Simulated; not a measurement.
# Ti₂CS₂ MXene bilayer from above and from the side

Ti₂CS₂ MXene bilayer; a = 3.161 Å in the plane. This is the relaxed structure, by PBE with D3(BJ) dispersion.

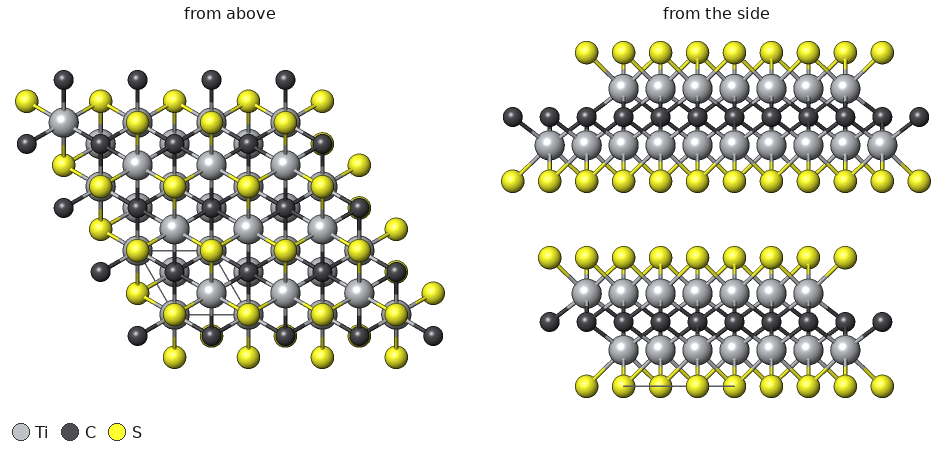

Two layers lie on one another. The gap between them, from the highest nuclei of one to the lowest of the next, measures 3.27 Å, and no bonds cross it. Atoms on its two sides lie straight above one another. Each Ti has three S and three C neighbours, 2.19–2.39 Å away, at the corners of a distorted octahedron. Seen from above, the upper and lower neighbours of Ti show at different places, turned by about 60°, which tells the octahedron from a prism.

Cost of the run (cell relaxation, PBE-D3(BJ), Ti2CS2, 10 atoms, k-mesh 12×12×1, cutoff 420 eV): 60 s of wall time on 4 threads of Intel Xeon Platinum 8375C at 2.90GHz (Ice Lake), shared host.
